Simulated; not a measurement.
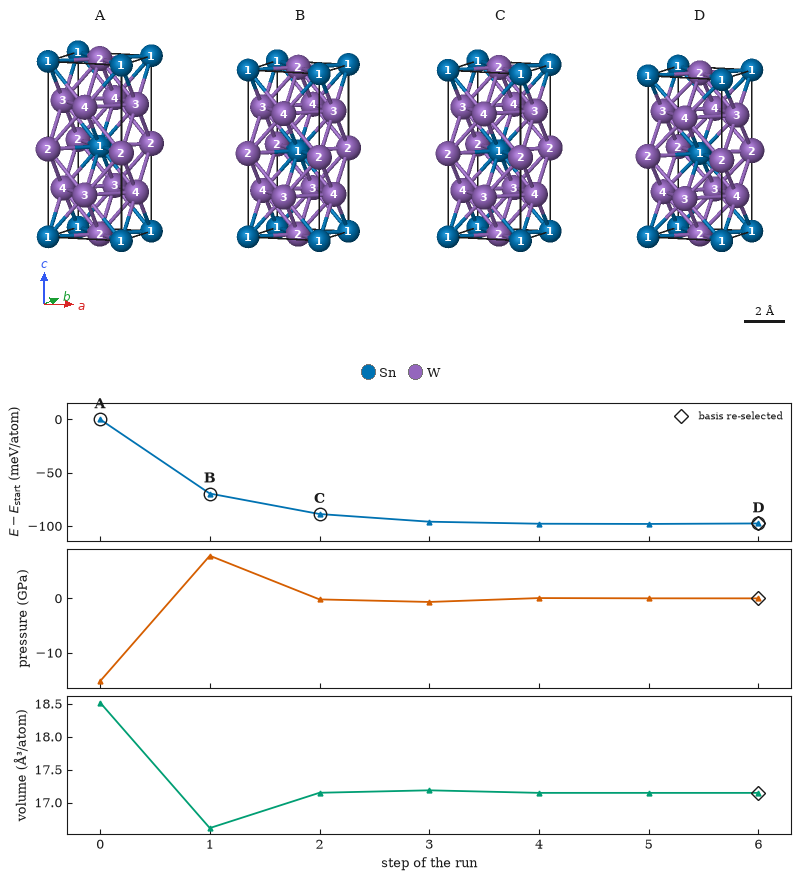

Frames of a relaxation of a crystal of SnW$_{3}$ (built on the TiAl3 (D0_22)_139 type) (coarse preliminary run), marked on the history of the run. A ball-and-stick model of the conventional cell (2 times the calculation's cell), seen slightly off an axis. Lengths and directions refer to the drawn axes.

Case: TiAl3 (D0_22) type (I4/mmm, No. 139).

Theory: DFT PBE, scalar-relativistic, plane waves, PAW. Settings: plane-wave cutoff 420 eV; k-point mesh 6 × 6 × 6; occupations gaussian; smearing width 0.1 eV; no spin polarisation; cell and atoms relaxed; force threshold 0.04 eV/Å; at most 70 steps.

### Describe the path.

The atoms keep their places relative to the cell (all moves are under 0.005 Å). The volume changes by −7.4 %, with a = b 4.048 → 4.065 Å (+0.4 %), c 9.042 → 8.303 Å (−8.2 %). Some distances before and after: Sn1–W3 3.034 → 2.905 Å, W2–W3 3.034 → 2.905 Å, W3–W4 2.862 → 2.874 Å, Sn1–W2 2.862 → 2.874 Å. The space group stays I4/mmm (No. 139). Over 5 accepted moves (6 points after the start) the energy falls by 97.5 meV per atom. All forces vanish by symmetry, so only the cell relaxes. Pressure: −15.21 GPa at the start and 0.00 GPa at the end. The SCF was repeated once at an unchanged geometry on a basis and grid sized afresh for the cell, which shifted the energy by 0.5 meV per atom at most. The run took 36 s on 1 thread of Arm Neoverse V2 (shared host), peak memory 0.39 GiB. Energy changes below include the shifts from bases selected anew. From step 0 to 1: volume −10.3 %, energy −69.5 meV per atom. From step 1 to 2: volume +3.2 %, energy −19.2 meV per atom. From step 2 to 6: energy −8.8 meV per atom.

```
step  E − E(0), meV/atom  pressure, GPa  volume, Å³/atom                      note
   0                0.00         -15.21           18.519                          
   1              -69.53           7.84           16.612                          
   2              -88.71          -0.19           17.148                          
   3              -95.90          -0.66           17.185                          
   4              -97.81           0.06           17.146                          
   5              -98.01           0.01           17.146                          
   6              -97.54           0.00           17.146  same geometry, new basis
```
